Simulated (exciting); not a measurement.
**AlCd: 7 runs along one coordinate**

System: AlCd (R-3m, 2 atoms in the cell).
Method: Kohn-Sham DFT of a periodic cell, PBE, all-electron LAPW+lo, shipped species files, no spin polarisation (exciting sodium).

The 7 runs differ only in the geometry, by an even scaling of the cell at fixed fractional positions. The structure was made by swapping elements on the sites of another compound; it need not be a known phase.

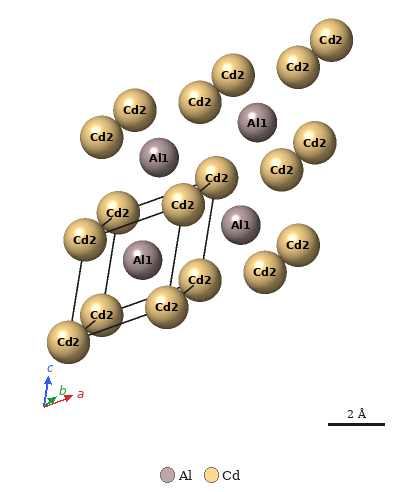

Figure 1. The structure of run 4 (spheres-only view of the reduced cell, repeated 2 × 1 × 2, seen slightly off an axis; atoms are numbered from 1 in the order of the input). An atom can appear more than once, as a periodic image.

### Input of run 4
```
<input>
  <title>AlCd</title>
  <structure speciespath="./" tshift="false">
    <crystal scale="1">
      <basevect>3.580453090122 2.067175546228 5.942020716717</basevect>
      <basevect>-3.580453090122 2.067175546228 5.942020716717</basevect>
      <basevect>0.000000000000 -4.134351111354 5.942020716717</basevect>
    </crystal>
    <species speciesfile="Al.xml" rmt="2">
      <atom coord="0.500000000000 0.500000000000 0.500000000000"/>
    </species>
    <species speciesfile="Cd.xml" rmt="2.3">
      <atom coord="0.000000000000 0.000000000000 0.000000000000"/>
    </species>
  </structure>
  <groundstate do="fromscratch" ngridk="9 9 9" rgkmax="7.8" gmaxvr="14" lmaxapw="10" lmaxmat="10" lmaxvr="8" xctype="GGA_PBE" stype="Fermi Dirac" swidth="0.00183747" nempty="10" ValenceRelativity="iora*" epsengy="1e-05" epspot="1e-05" maxscl="60" tforce="true" outputlevel="normal"/>
</input>
```

Command:
```bash
OMP_NUM_THREADS=1 exciting_smp
```

Run 2 has the same physical settings and fractional positions; its lattice vectors (Å) are:
```
   1.869087    1.079118    3.101885
  -1.869087    1.079118    3.101885
   0.000000   -2.158236    3.101885
```

### Results, with one run withheld

```tsv
run	volume per atom (Å³)	free energy per atom, from the lowest run given (meV)
1	18.378	163.68
2	18.769	?
3	19.160	90.44
4	19.551	61.55
5	19.942	37.24
6	20.333	16.72
7	20.724	0.00
```

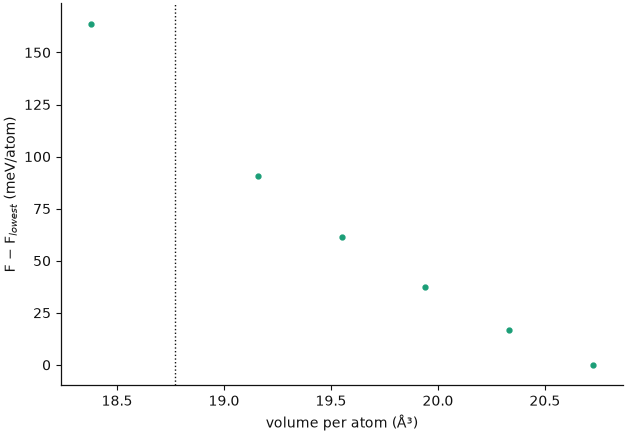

Figure 2. Free energy per atom of the runs given; the dotted line marks run 2.

Fit the runs given and predict run 2.

A cubic polynomial in V^(−2/3) (the Birch–Murnaghan form), fitted to the 6 runs given, misses them by at most 0.07 meV per atom. With x = V^(−2/3) − 0.13730 Å⁻², it reads F = 54.607 + 13936 x + 5.2632e+05 x² + 2.0959e+06 x³ (meV per atom). At run 2 it gives 124.28 meV per atom, and the run itself gives 124.35. The fit has no minimum inside this range.

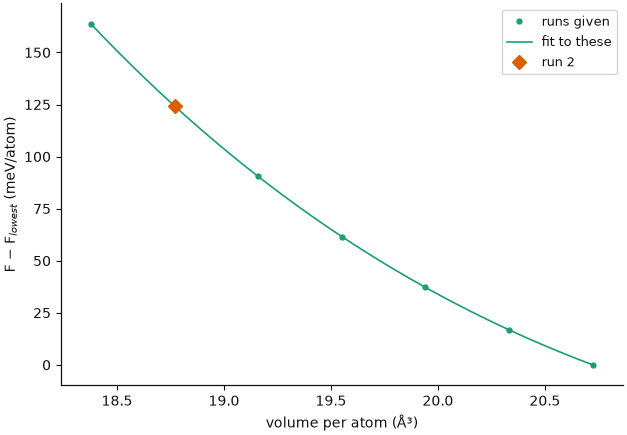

Figure 3. The fit and the withheld run.

### Some lines of the output (run 2)
```
[...]
 Fermi energy                               :         0.26797062
 DOS at Fermi energy (states/Ha/cell)       :        21.60422769
 Absolute change in total energy   (target) :  0.203133E-04  ( 0.100000E-04)
 Total energy                               :     -5838.80648781
 DOS at Fermi energy (states/Ha/cell)       :        21.60424959
 Absolute change in total energy   (target) :  0.115680E-04  ( 0.100000E-04)
 Total energy                               :     -5838.80648986
 DOS at Fermi energy (states/Ha/cell)       :        21.60422272
 Absolute change in total energy   (target) :  0.205499E-05  ( 0.100000E-04)
 Total energy                               :     -5838.80648925
 DOS at Fermi energy (states/Ha/cell)       :        21.60422366
 Absolute change in total energy   (target) :  0.614164E-06  ( 0.100000E-04)
 Total energy                               :     -5838.80648894
 DOS at Fermi energy (states/Ha/cell)       :        21.60422375
```

Wall-clock times with 2 atoms in the input: PBE equation of state (6 runs), 2.3 to 3 min each; PBE single point, 2.7 min. They ran on one thread of Arm Neoverse V1. Each time covers all that its run computed. The hosts were shared with other jobs.
